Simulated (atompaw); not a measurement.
**Pa: pseudopotential generation**

- system: protactinium (Pa, Z = 91), core [Xe] 4f14 5d10, reference valence 5f2 6s2 6p6 6d1 7s0 7p0 (an ion of charge +2), valence charge 13.
- method: PAW (atompaw) potential, PBE, scalar-relativistic, made with atompaw 4.2.0.5

### The input
```
Pa 91
GGA-PBE scalarrelativistic loggrid 2001 logderivrange -6 5 276
7 7 6 5 0 0
7 0 0
7 1 0
6 2 1
5 3 2
0 0 0
c
c
c
c
c
v
v
c
c
c
c
v
v
c
c
c
v
c
v
3
3.00 2.25 2.30 2.80
n
n
y
1.8
n
y
1.6
n
custom polynom2 7 10 vanderbiltortho sinc
bessel
2.30
2.15
3.00
3.00
2.90
2.90
1.60
1.60
```

The lines that ask for output files, and the closing END, are left off the end of the input.

Run as:
```bash
atompaw < Pa.input > Pa.log
```

### Log
```
 Completed calculations for Pa (AE)

 Exchange-correlation type: GGA, Perdew-Burke-Ernzerhof

 Radial integration grid is logarithmic
 r0 =   7.6178356E-05 h =   6.9322304E-03   n =      2001 rmax =   8.0000000E+01

 Scalar relativistic calculation

 AEatom converged in  32 iterations
   nz     =  91.00
   delta  =       1.786886718190E-15

 All Electron Orbital energies:
  n  l      occupancy      energy
  1  0      2.0000000E+00 -8.3103221E+03
  2  0      2.0000000E+00 -1.5480554E+03
  3  0      2.0000000E+00 -3.9003820E+02
  4  0      2.0000000E+00 -9.9344334E+01
  5  0      2.0000000E+00 -2.2600209E+01
  6  0      2.0000000E+00 -4.3022925E+00
  7  0      0.0000000E+00 -1.0749840E+00
  2  1      6.0000000E+00 -1.2901619E+03
  3  1      6.0000000E+00 -3.1828334E+02
  4  1      6.0000000E+00 -7.5907746E+01
  5  1      6.0000000E+00 -1.5416964E+01
  6  1      6.0000000E+00 -2.5868930E+00
  7  1      0.0000000E+00 -7.3419260E-01
  3  2      1.0000000E+01 -2.5519879E+02
  4  2      1.0000000E+01 -5.2028174E+01
  5  2      1.0000000E+01 -7.7867866E+00
  6  2      1.0000000E+00 -1.0288640E+00
  4  3      1.4000000E+01 -2.6586434E+01
  5  3      2.0000000E+00 -1.1079974E+00

 Total energy
   Total                    :   -54410.47395932390646

 ---
 Completed calculations for Pa (SC)

 Exchange-correlation type: GGA, Perdew-Burke-Ernzerhof

 Radial integration grid is logarithmic
 r0 =   7.6178356E-05 h =   6.9322304E-03   n =      2001 rmax =   8.0000000E+01

 Scalar relativistic calculation

 SCatom converged in   4 iterations
   nz     =  91.00
   delta  =       3.101580608147E-15

 Valence Electron Orbital energies:
  n  l      occupancy      energy
   6  0      2.0000000E+00 -4.3022925E+00
   7  0      0.0000000E+00 -1.0749840E+00
   6  1      6.0000000E+00 -2.5868930E+00
   7  1      0.0000000E+00 -7.3419260E-01
   6  2      1.0000000E+00 -1.0288640E+00
   5  3      2.0000000E+00 -1.1079974E+00

 Total energy
   Total                    :   -54410.47395931703068
   Valence                  :     -994.27369528952408

 PAW parameters:
       lmax =            3
         rc =    3.0133648230640806
        irc =         1528
   rc_shape =    2.2521720716787206
    rc_vloc =    2.3154984147278763
    rc_core =    2.8115423656297582
   Vloc: truncated form - Vps(r)=A.sin(qr)/r for r<rc
   Projector type: improved polynomial pseudization + Vanderbilt ortho.
   Sinc^2 compensation charge shape zeroed at   2.2522E+00

 Number of basis functions     8
 No.   n  nodes  l      Energy         Cp coeff         Occ
  1    6    5    0   -0.4302292E+01 -0.2452756E+01  0.2000000E+01
  2    7    6    0   -0.1074984E+01  0.6361223E+01  0.0000000E+00
  3    6    4    1   -0.2586893E+01  0.5028860E+01  0.6000000E+01
  4    7    5    1   -0.7341926E+00 -0.1613305E+02  0.0000000E+00
  5    6    3    2   -0.1028864E+01  0.2221065E+01  0.1000000E+01
  6  999    4    2    0.1800000E+01 -0.4389853E+00  0.0000000E+00
  7    5    1    3   -0.1107997E+01 -0.2260834E+01  0.2000000E+01
  8  999    2    3    0.1600000E+01 -0.6247915E+01  0.0000000E+00

 Eigenvalues of overlap operator (in the basis of projectors):
    1        2.82728969E-01
    2        2.31164411E+00
    3        2.53306556E+00
    4        2.53460889E+00
    5        1.46815828E+01
    6        3.09316407E+02
    7        3.12373825E+02
    8        3.47405006E+03

 Orbital leakage outside PAW augmentation regions
   orb  is_core?  %out_of_sphere
   1 0    T           0.00
   2 0    T           0.00
   3 0    T           0.00
   4 0    T          -0.00
   5 0    T           0.00
   6 0    F           0.64
   7 0    F          70.09
   2 1    T           0.00
   3 1    T           0.00
   4 1    T           0.00
   5 1    T           0.00
   6 1    F           4.49
   7 1    F          89.11
   3 2    T          -0.00
   4 2    T           0.00
   5 2    T           0.00
   6 2    F          36.52
   4 3    T           0.00
   5 3    F           4.65

 Summary of PAW energies
   Total valence energy     :   -994.27371769746674
   Smooth energy            :     30.84101146260427
   One center               :  -1025.11472916007097
   Smooth kinetic           :     14.46906953594369
   Vloc energy              :      6.11126149284721
   Smooth exch-corr         :     -5.06478357718210
   One-center xc            :   -919.66673394541908
```

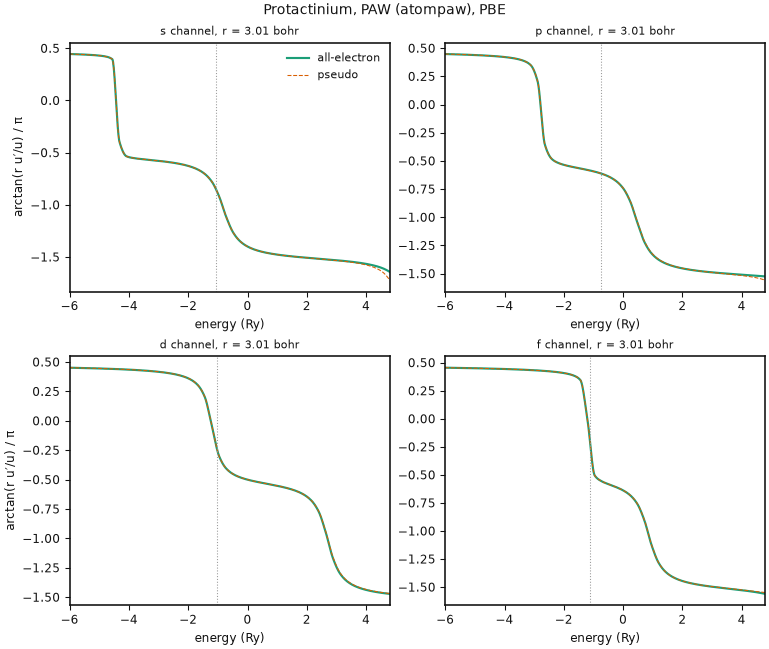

Unwrapped phase arctan(r u′/u) in units of π against energy, all-electron (solid) and pseudo (dashed); the pseudo phase is matched to the all-electron one at the reference energy. Here u = r R(r). A near-vertical step is a level narrower than the spacing of the points behind the curves. The dotted line marks the reference energy of the channel.

- Range over which the phases agree within 0.05 rad: s: up to about 4.2 Ry; p: up to about 4.4 Ry; d: over the whole range drawn; f: up to about 5.0 Ry.
- Ghost states: the plot shows none: the two phases stay within 0.26 rad of each other in all channels drawn. The separate test gives: no ghost state below the valence levels in the s, p, d, f channels.

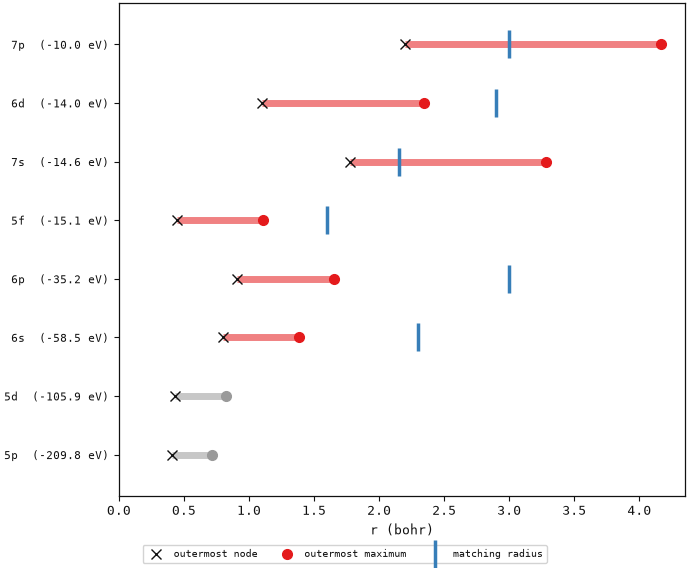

Outer shells of the all-electron reference atom: each bar runs from the outermost node (or the nucleus) to the outermost maximum of u(r); the tick is the radius chosen for the pseudo-wave. Shells without a tick have no pseudo-wave of their own. Levels, nodes and maxima are from ld1.x, scalar-relativistic.

- Radii against the shells: 6s: 2.30 bohr, outside the maximum; 6p: 3.00 bohr, outside the maximum; 5f: 1.60 bohr, outside the maximum; 7s: 2.15 bohr, between node and maximum; 6d: 2.90 bohr, outside the maximum; 7p: 3.00 bohr, between node and maximum.

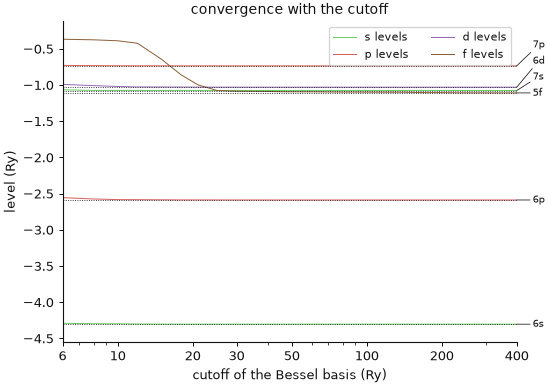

The pseudo-atom Hamiltonian at the reference potential is diagonalised in spherical Bessel functions (20 bohr box) up to the cutoff. Curves: the lowest levels of each channel that holds a bound state. Dotted lines: the all-electron valence levels.

- Ghost states: no ghost state below the valence levels in the s, p, d, f channels. The curves of the valence states settle on the dotted lines.
- All-electron valence levels: 6s: -4.3 Ry; 7s: -1.07 Ry; 6p: -2.59 Ry; 7p: -0.73 Ry; 6d: -1.03 Ry; 5f: -1.11 Ry.

### Results in brief

- outcome: generated
- cutoffs needed: 180 Ry and over 300 Ry (the cutoffs, on a coarse ladder, from which the occupation-weighted sum of valence levels, in a spherical-Bessel basis at the reference potential, stays within 10 and 1 mRy of its value at 400 Ry); ghost states and empty shells don't enter this sum
- ghost test: no ghost state below the valence levels in the s, p, d, f channels (spherical-Bessel basis up to 400 Ry, 20 bohr box)
- lowest eigenvalue of the overlap operator S in a Bessel basis (separate test): 0.22 (s channel)
- overlap eigenvalues printed by atompaw (projector basis): 0.283, 2.31, 2.53, 2.53, 14.7, 309, 312, 3.47e+03
- share of each valence orbital outside the PAW sphere: 6s 1 %, 7s 70 %, 6p 4 %, 7p 89 %, 6d 37 %, 5f 5 %
- range over which the phases arctan(r u′/u) at the test radius agree within 0.05 rad (a looser test near the poles than one of phase shifts): s: up to about 4.2 Ry; p: up to about 4.4 Ry; d: over the whole range computed; f: up to about 5.0 Ry
- valence energy, all-electron and PAW: −994.2737 and −994.2737 Ry
- hardware: 1 CPU thread, shared host
- wall time: 12 s
